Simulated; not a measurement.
**GaAs (honeycomb monolayer): the gap up the ladder of methods**

Aim: the gap of GaAs (honeycomb monolayer) at several levels of theory on one structure, with the time that each takes.

Method: density functionals, hybrids and G0W0, plane waves, PAW.

**1. Set-up**

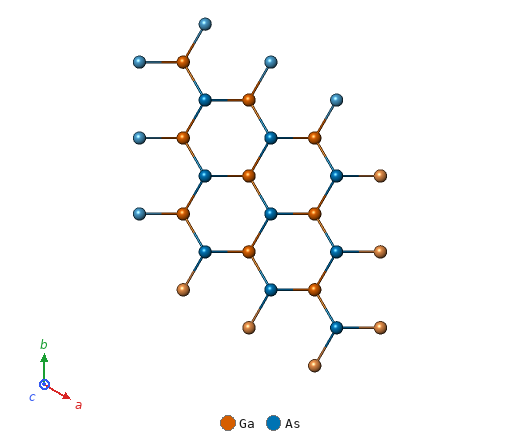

The cell as given, from above (gallium orange, arsenic blue). 3×3×1 cells are drawn. Some periodic images of atoms are drawn too.

The cell holds 2 atoms: 1 Ga and 1 As. Its edges and angles: a = 4.043 Å, b = 4.043 Å, c = 24.400 Å, α = 90.0°, β = 90.0°, γ = 120.0°. Vacuum lies along c.

The structure was relaxed with PBE. The runs that relaxed it are not among those shown. The Coulomb interaction is cut off across the vacuum.

**2. PBE on the 6×6×1 mesh**

Levels along a band path, at the cheap level, show where the edges lie and whether the meshes to come will hold them.

This step: DFT, PBE, plane waves, PAW; PAW set soft_1.

Contents of input.yaml:

```yaml
crystal:
  lattice:
    - [4.0434596899, 0.0, 0.0]
    - [-2.021729845, 3.5017388106, 0.0]
    - [0.0, 0.0, 24.4]
  atoms:
    - { symbol: Ga, position: [0.3333333333, 0.6666666667, 0.4880720305] }
    - { symbol: As, position: [0.6666666667, 0.3333333333, 0.5119279695] }
  periodic: [true, true, false]
kpoints:
  mp_grid: { grid: [6, 6, 1] }
  band_path:
    path:
      - [0, 0, 0]
      - [0.5, 0, 0]
      - [0.3333333333333, 0.3333333333333, 0]
      - [0, 0, 0]
    npoints: 10
hamiltonian:
  xc: pbe
  pseudopotentials: { kind: paw, paw: { folder: soft_1 } }
scf:
  occupations: { method: fermi_dirac, width: 0.02 }
  n_extra_bands: 4
output:
  eigenvalues: true
  write_density: true
  write_potential: true
  elf: true
  volumetric_format: npy
```

Command:

```
$ dft run input.yaml --threads 4 --pin off --max-ram 17510MiB --backend cpu --events-out ev --progress --plain --runs-dir out
```

Numbers of over 12 decimals in the logs are rounded to 6 here.

The program printed:

```text
scf.n_extra_bands = 4 over 14 filled bands (N_el = 28.0): the run solves 18 bands
Engine: dft, aarch64-unknown-linux-gnu
Pseudopotentials: kind: paw
Pseudopotential: Ga, paw, valence charge 13, recommended cutoff 420 eV (normal), soft_1/Ga.paw
Pseudopotential: As, paw, valence charge 15, recommended cutoff 420 eV (normal), soft_1/As.paw
Functional definition: PBE
  parameter kappa = 0.804
  parameter beta = 0.066725
  exchange = pbe_x(kappa = kappa, mu = beta*pi^2/3)
  correlation = pbe_c(beta = beta)
Crystal: 2 atoms, lattice volume = 345.483 Å³
Basis set: ecut = 420 eV, 6789 PW (Γ)
Bands: 18, of which v1, the nominal top of the filled ones, is band 14 counted from 1 (13 counted from 0)
Symmetry: 6 space group operations
Space group: P3m1 (ITA 156), of the structure as read, at distance tolerance 7.0e-5 Å
k-points: 7 of 36 (time reversal used)
Non-local potential: Ga, projectors of the file, l = 0: 2, l = 1: 2, l = 2: 3, l = 3: 1
Non-local potential: As, projectors of the file, l = 0: 2, l = 1: 2, l = 2: 3, l = 3: 1
PAW form: soft (Blöchl's): semilocal exchange-correlation on the pseudo side does not see the compensation charge
PAW one-centre angular grid: Ga, 590 points (default); XC on 64 Gauss nodes
PAW one-centre angular grid: As, 590 points (default); XC on 64 Gauss nodes
Initial density: superposition of atomic densities (neutral atoms: chi_scale 0, normalization atom)
Initial wavefunctions: pseudopotential atomic-orbital guess
Functional: x = pbe(κ = 0.804, μ = 0.219515), c = pbe(β = 0.066725)
SCF iter   1: F=—  HF=-8639.341110 eV  |F-HF|=—  |Δ(HF+E_count)|=         —  Δρ=1.44e-2  dr2=1.22e0  ethr=3.10e-3  ⟨swp⟩=9.4  Hψ=839  notcnv=0
preconditioner: auto → Resta (q_TF=auto, 1.795 Å⁻¹)  ε∞=1.4  [insulator: Δε(μ)=1.228 eV  Ē_g=14.256 eV  σ=0.020 eV  W_gap=1.00  n_scr=18 (ndim 8)  ℏωp=8.5 eV  f_vac=0.789  D(μ)=0.00/eV (n_scr^D=0)  ε∞_Penn≈1.4  vacuum switching on, ρ_ref=1.5e-2 e/Å³]
SCF iter   2: F=—  HF=-8639.139821 eV  |F-HF|=—  |Δ(HF+E_count)|=   2.01e-1  Δρ=7.63e-3  dr2=5.01e-1  ethr=3.10e-3  ⟨swp⟩=4.6  Hψ=320  notcnv=0
SCF iter   3: F=—  HF=-8639.068646 eV  |F-HF|=—  |Δ(HF+E_count)|=   7.12e-2  Δρ=4.48e-3  dr2=1.23e-1  ethr=1.79e-3  ⟨swp⟩=4.1  Hψ=392  notcnv=0
SCF iter   4: F=—  HF=-8639.053764 eV  |F-HF|=—  |Δ(HF+E_count)|=   1.49e-2  Δρ=1.99e-3  dr2=1.85e-2  ethr=4.40e-4  ⟨swp⟩=3.4  Hψ=258  notcnv=0
SCF iter   5: F=—  HF=-8639.050138 eV  |F-HF|=—  |Δ(HF+E_count)|=   3.63e-3  Δρ=5.93e-4  dr2=9.76e-4  ethr=6.60e-5  ⟨swp⟩=3.4  Hψ=241  notcnv=0
SCF iter   6: F=—  HF=-8639.050259 eV  |F-HF|=—  |Δ(HF+E_count)|=   1.21e-4  Δρ=1.18e-4  dr2=2.69e-5  ethr=3.49e-6  ⟨swp⟩=3.1  Hψ=282  notcnv=0
SCF iter   7: F=—  HF=-8639.050279 eV  |F-HF|=—  |Δ(HF+E_count)|=   1.91e-5  Δρ=4.70e-5  dr2=4.23e-6  ethr=9.62e-8  ⟨swp⟩=2.0  Hψ=223  notcnv=0
SCF iter   8: F=—  HF=-8639.050282 eV  |F-HF|=—  |Δ(HF+E_count)|=   3.37e-6  Δρ=7.91e-6  dr2=1.62e-7  ethr=1.51e-8  ⟨swp⟩=2.7  Hψ=198  notcnv=0
SCF iter   9: F=-8639.050282 eV  HF=-8639.050282 eV  |F-HF|=1.86e-8  |Δ(HF+E_count)|=   4.51e-8  Δρ=1.98e-6  dr2=1.14e-8  ethr=3.57e-10  ⟨swp⟩=8.6  Hψ=636  notcnv=0
SCF 1 converged in 9 iterations: F = -8639.050282 eV  dr2 = 1.14e-8
[...]
NSCF: frozen V_eff on 31 k-points
WARN: The output density's exchange-correlation potential varies sharply where the density is thin. Do not read a vacuum level from v_tot or v_xc, or from such a field of the output density. On a cell that repeats whose density bears no net charge and no dipole along the vacuum's axis use v_es (v_loc + v_h of the components); under efield.dipole_correction with no amplitude use v_es + v_field, which holds any externa [...]
SCF converged after 9 iterations
Free energy (F): -8639.050282 eV
Harris-Foulkes:  -8639.050282 eV  (|F-HF|=1.86e-8)
Internal energy: -8639.050282 eV  (E = F + TS)
E sigma→0 (E₀):  -8639.050282 eV
Fermi energy:    -4.609995 eV
--- Per-component energies (eV) ---
  E_band       = -668.097660
  E_kinetic    = 207.257155
  E_local      = -30884.700082  (includes V_loc(G=0)·N_el)
  E_nonlocal   = -487.876321
  E_hartree    = 15569.974723
  E_xc         = -132.546274
  E_vxc        = -127.920792  (∫ρ·V_xc dr)
  E_paw        = -4002.442606  (= ΣΔE_a)
  E_vpaw       = -514.800933  (= ΣTr[D̂ρ^β])
  E_aug_tail   = -0.000215  (compensation charges beyond the density's cutoff)
  E_ewald      = 11091.283338
  E_smearing   = -0.000000  (= −TS)
  E_closure    = -0.000000  (closes the sum)
  Σ components = -8639.050282   (vs F -8639.050282, Δ=0.00e0)
--- Band table (eV; the first three rows and the last of 7) ---
  k-point 0: bands = [... 10 lower, -16.2669, -7.6551, -5.2973, -5.2973, -4.0555, -1.7758 (-1.7758°), -0.2220, -0.1556]
  k-point 1: bands = [... 10 lower, -16.0136, -8.1129, -6.6628, -5.7498, -2.6767, -1.5716 (-1.5716°), -0.2182, 0.1213]
  k-point 2: bands = [... 10 lower, -15.3527, -10.0414, -6.4218, -6.2425, -2.9235, -1.9825, 0.2693, 1.1022]
  k-point 6: bands = [... 10 lower, -14.6042, -11.0866, -8.2996, -5.1784, -3.3600, 0.2690, 1.3041, 1.9688]
  ° read free of the cell's end (the report's vacuum.weakly_bound_levels)
```

The job ended after 3.4 s (4 threads of Arm Neoverse V1, shared host; peak memory 0.55 GiB; 13 s of CPU time).

Numbers from this step:

* filled bands: 14
* gap: 1.123 eV
* valence top at: K
* conduction bottom at: Γ
* least direct gap: 1.242 eV
* cell height: 24.4 Å
* thickness between outer atoms: 0.5821 Å
* ionisation potential (top face): 5.556 eV
* electron affinity (top face): 4.433 eV

The gap is indirect, with the least direct gap 0.12 eV higher.

**3. PBE+SOC on the 6×6×1 mesh**

The many-body steps leave out spin-orbit coupling, so its effect is taken from a two-component run, with twice the bands.

This step: DFT, PBE with spin-orbit coupling, plane waves, PAW; PAW set soft_1.

input.yaml, the sections that differ from step 2:

```yaml
hamiltonian:
  xc: pbe
  pseudopotentials: { kind: paw_fr, paw: { folder: soft_1 } }
scf:
  occupations: { method: fermi_dirac, width: 0.02 }
  n_extra_bands: 8
magnetization:
  noncollinear: true
  spin_orbit: true
output:
  eigenvalues: true
# crystal, kpoints: as in step 2
```

The program printed:

```text
[...]
non-collinear run that drives no moment, with spin-orbit: no starting moment large enough to seed its density (crystal.atoms[].spin), no starting occupations that ask for one, no magnetisation constraint and no magnetic field, so the semilocal B_xc is pinned to zero
Crystal: 2 atoms, lattice volume = 345.483 Å³
Basis set: ecut = 420 eV, 6789 PW (Γ)
Bands: 36, of which v1, the nominal top of the filled ones, is band 28 counted from 1 (27 counted from 0)
Symmetry: 6 space group operations + 6 with time reversal
[...]
k-points: 7 of 36 (time reversal used)
Projection manifold: j_resolved (fully-relativistic pseudo-atomic orbitals)
[...]
SCF iter   1: F=—  HF=-8639.548376 eV  |F-HF|=—  |Δ(HF+E_count)|=         —  Δρ=1.44e-2  dr2=1.22e0  dr2_m=0.00e0 (ungated)  ethr=3.10e-3  |M|=0.00e0 ∫|m|=0.00e0 μB  |m|>n=0.0e0 m-floor=0.0e0 τ_xc=0.0e0  β_m=0.30  ⟨swp⟩=13.6  Hψ=1755  notcnv=0
[...]
SCF converged after 9 iterations
Magnetization: |M| = 0.0000 μB,  M = (+0.0000, +0.0000, +0.0000) μB
Absolute magnetization: 0.0000 μB (∫|m|)
  site 0: m = (+0.0000, +0.0000, +0.0000) μB, |m| = 0.0000 μB  (R = 0.99 Å)
  site 1: m = (+0.0000, +0.0000, +0.0000) μB, |m| = 0.0000 μB  (R = 0.99 Å)
Free energy (F): -8639.258001 eV
[...]
Internal energy: -8639.258001 eV  (E = F + TS)
E sigma→0 (E₀):  -8639.258001 eV
Fermi energy:    -4.606276 eV
[...]
--- Band table (eV; the first three rows and the last of 7) ---
  k-point 0: bands = [... 24 lower, -5.4087, -5.4087, -5.1917, -5.1917, -4.0529, -4.0529, -1.7742 (-1.7742°), -1.7742 (-1.7742°), ... 4 higher]
  k-point 1: bands = [... 24 lower, -6.7118, -6.6253, -5.7524, -5.7450, -2.7211, -2.6321, -1.5835 (-1.5835°), -1.5589 (-1.5589°), ... 4 higher]
  k-point 2: bands = [... 24 lower, -6.4491, -6.4302, -6.2369, -6.2207, -2.9466, -2.9002, -1.9828, -1.9815, ... 4 higher]
  k-point 6: bands = [... 24 lower, -8.3346, -8.2701, -5.1863, -5.1723, -3.3778, -3.3441, 0.2644, 0.2746, ... 4 higher]
  ° read free of the cell's end (the report's vacuum.weakly_bound_levels)
```

Run time: 19 s. Hardware: 4 threads; peak memory 1.3 GiB.

This step gave:

| Quantity | Value |
| --- | --- |
| filled bands | 28 |
| gap | 1.119 eV |
| valence top at | K |
| conduction bottom at | Γ |
| least direct gap | 1.139 eV |
| cell height | 24.4 Å |
| thickness between outer atoms | 0.5821 Å |
| ionisation potential (top face) | 5.549 eV |
| electron affinity (top face) | 4.430 eV |

The gap is that of PBE.

**4. HSE06 on the 3×3×1 mesh**

HSE06 mixes in a quarter of exact exchange at short range. Exchange couples all pairs of k points, which makes a full band path dear, so levels are read on the mesh and at chosen points.

This step: DFT, HSE06, plane waves, PAW; PAW set soft_1.

Contents of input.yaml:

```yaml
crystal:
  lattice:
    - [4.0434596899, 0.0, 0.0]
    - [-2.021729845, 3.5017388106, 0.0]
    - [0.0, 0.0, 24.4]
  atoms:
    - { symbol: Ga, position: [0.3333333333, 0.6666666667, 0.4880720305] }
    - { symbol: As, position: [0.6666666667, 0.3333333333, 0.5119279695] }
  periodic: [true, true, false]
kpoints:
  mp_grid: { grid: [3, 3, 1] }
  band_path:
    path: [[0.0, 0.0, 0.0], [0.5, 0.0, 0.0], [0.3333333333, 0.3333333333, 0.0]]
    npoints: 1
hamiltonian:
  xc: hse06
  pseudopotentials: { kind: paw, paw: { folder: soft_1 } }
scf:
  occupations: { method: fixed }
  n_extra_bands: 4
  convergence: { dr2_threshold: 1.0e-10 }
output:
  eigenvalues: true
  write_density: true
  write_potential: true
  elf: true
  volumetric_format: npy
```

The program printed:

```text
[...]
davidson cushion auto → on  (no smearing: the cushion is to keep the highest requested band from converging to the state above it; pin scf.eigensolver.cushion to override)
Crystal: 2 atoms, lattice volume = 345.483 Å³
Basis set: ecut = 420 eV, 6789 PW (Γ)
Bands: 18, of which v1, the nominal top of the filled ones, is band 14 counted from 1 (13 counted from 0)
Symmetry: 6 space group operations
[...]
k-points: 3 of 9 (time reversal used)
[...]
Internal energy: -8640.389100 eV  (E = F + TS)
E sigma→0 (E₀):  -8640.389100 eV
Fermi energy:    -5.506356 eV
[...]
--- Band table (eV) ---
  k-point 0: bands = [... 10 lower, -17.7021, -8.2009, -5.7308, -5.7308, -3.5235, -1.5897, -0.1935, 0.3198]
  k-point 1: bands = [... 10 lower, -16.6817, -10.7625, -6.9309, -6.6537, -2.5273, -1.6288, 0.4203, 1.1866]
  k-point 2: bands = [... 10 lower, -15.8425, -11.9401, -8.9150, -5.5064, -3.0626, 0.5375, 2.0309, 2.2865]
  the weakly bound empty levels are not read free of the cell's end (exact_exchange)
[key lines of the parts left out:]
Free energy (F): -8640.389100 eV
```

Elapsed: 22 s, on 4 threads; peak memory 0.96 GiB; 76 s of CPU time.

Numbers from this step:

| Quantity | Value |
| --- | --- |
| gap | 1.983 eV |
| valence top at | K |
| conduction bottom at | Γ |
| least direct gap | 2.207 eV |
| ionisation potential (top face) | 5.966 eV |
| electron affinity (top face) | 3.983 eV |

The gap stands +0.86 eV against PBE.

**5. PBE0 on the 3×3×1 mesh**

PBE0 differs from HSE06 by long-range exchange, so the pair shows what that tail is worth.

This step: DFT, PBE0, plane waves, PAW; PAW set soft_1.

input.yaml, the sections that differ from step 4:

```yaml
hamiltonian:
  xc: pbe0
  pseudopotentials: { kind: paw, paw: { folder: soft_1 } }
scf:
  occupations: { method: fixed }
  n_extra_bands: 4
output:
  eigenvalues: true
# crystal, kpoints: as in step 4
```

The program printed:

```text
[...]
Crystal: 2 atoms, lattice volume = 345.483 Å³
Basis set: ecut = 420 eV, 6789 PW (Γ)
Bands: 18, of which v1, the nominal top of the filled ones, is band 14 counted from 1 (13 counted from 0)
Symmetry: 6 space group operations
[...]
k-points: 3 of 9 (time reversal used)
[...]
Internal energy: -8640.385493 eV  (E = F + TS)
E sigma→0 (E₀):  -8640.385493 eV
Fermi energy:    -5.860801 eV
[...]
--- Band table (eV) ---
  k-point 0: bands = [... 10 lower, -18.1366, -8.6261, -6.0967, -6.0967, -3.1819, -1.2761, -0.0822, 0.4657]
  k-point 1: bands = [... 10 lower, -17.1133, -11.1765, -7.3077, -7.0337, -2.1790, -1.2790, 0.6832, 1.3460]
  k-point 2: bands = [... 10 lower, -16.2711, -12.3682, -9.3041, -5.8608, -2.7278, 0.8878, 2.4095, 2.6142]
  the weakly bound empty levels are not read free of the cell's end (exact_exchange)
[key lines of the parts left out:]
Free energy (F): -8640.385493 eV
```

The job ended after 21 s (4 threads; peak memory 0.97 GiB).

Numbers from this step:

| Quantity | Value |
| --- | --- |
| gap | 2.679 eV |
| valence top at | K |
| conduction bottom at | Γ |
| least direct gap | 2.915 eV |
| ionisation potential (top face) | 6.322 eV |
| electron affinity (top face) | 3.643 eV |

The gap stands +1.56 eV against PBE.

(Part 1 of 2 ends here.)

[Paths, hosts, dates, memory and timing lines, banners, echoed tables and standing remarks are left out of the program output.]

[Logs are printed without paths, hosts, clocks, repeated set-up lines and the standing remarks that a program may print on its own settings, such as how far it seeks lower states.]

[Runs of the session that timed out or met a known fault of the program may be left out.]

[Cells called generated may have been cut or substituted from an entry of the Crystallography Open Database or the Materials Project.]

[Hosts, paths, dates, database ids (printed as entryN), source tags and the programs' standing remarks are cut or masked in the printed files.]
